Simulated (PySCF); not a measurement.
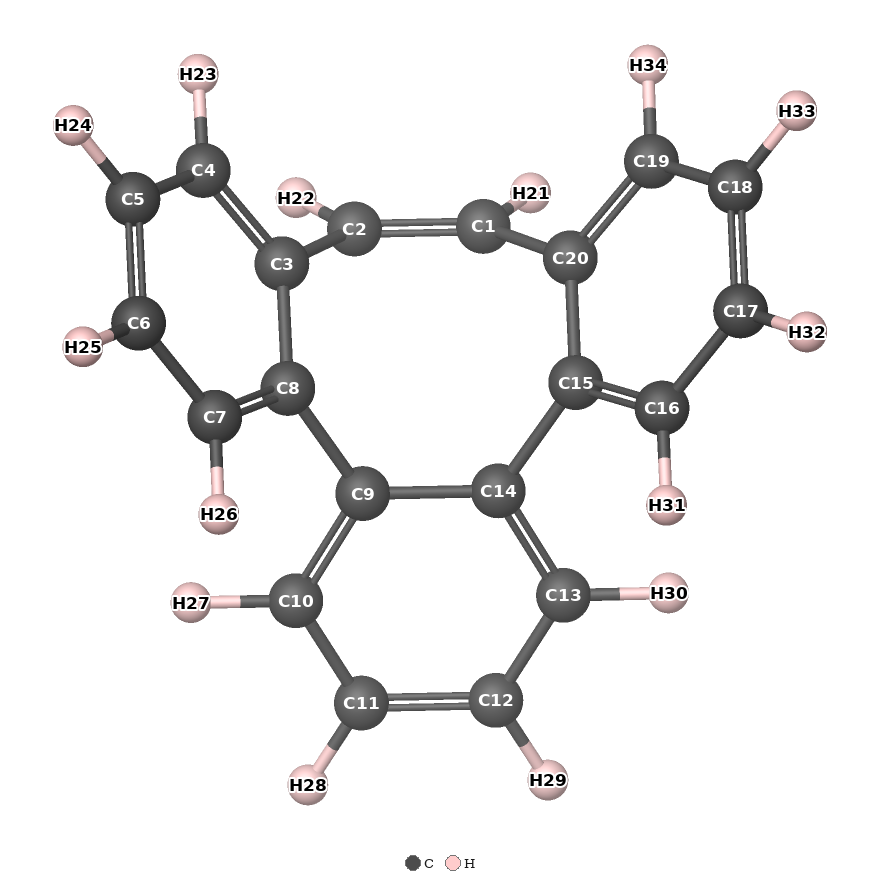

The computed structure is the end point of a GFN2-xTB optimisation. No frequency run is at hand to confirm it as a minimum. Level of theory: delta-SCF UKS SCAN, pcX-2 on the ionised atom, pcseg-1 elsewhere, spin-free X2C (atomic blocks) (PySCF 2.14.0).

Give the core-electron binding energies (to vacuum) of C3 1s.

```
atom  level  binding energy (eV)
  C3     1s                289.9
```

The PySCF run behind this (34 atoms in its input) took 2.9 min of wall time on one thread of Arm Neoverse N1, with a peak memory of 0.66 GiB. The host was shared with other jobs.
